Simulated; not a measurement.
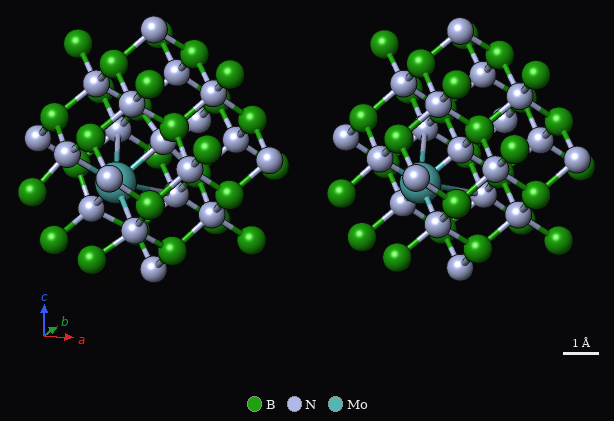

Two geometries of a defect cell of composition B₁₀₇N₁₀₈Mo, drawn at one scale. One is the start of a relaxation, the other its converged end. A ball-and-stick model of the atoms within 4.2 Å of the atom that moves most (axes of the cell of the calculation (origin shifted)), seen slightly off an axis.

Computed with an electronic-structure code, DFT, PBEsol, PAW, plane waves. Set-up: plane-wave cutoff 420 eV; k-point mesh 1 × 1 × 1; mesh shifted by (0.25, 0.25, 0.25); collinear spin; atoms relaxed in a fixed cell; force threshold 0.03 eV/Å; at most 80 steps.

> Which geometry has the lower energy?

The left one is the relaxed one. The largest move is that of an N atom, 0.38 Å along [1 1 1]. Largest moves by element: N 0.38 Å, Mo 0.14 Å, B 0.13 Å. The lattice vectors keep their values. Near-neighbour distances that change, for instance: Mo–N 1.583 → 1.927 Å, Mo–N 1.610 → 1.926 Å, Mo–N 1.537 → 1.848 Å, Mo–N 2.977 → 2.842 Å. Bond angles that change, for instance: B–N–Mo 111.1° → 96.9°, N–B–N 110.8° → 99.2°, B–N–Mo 108.4° → 97.1°. Over 13 geometry steps the energy falls by 17.388 eV per cell of the calculation. Largest force component: 15 eV/Å at the start, 0.021 eV/Å at the end. The run took 36 s on 1 × NVIDIA GB200 with 8 threads of Arm Neoverse-V2, peak memory 2.2 GiB.
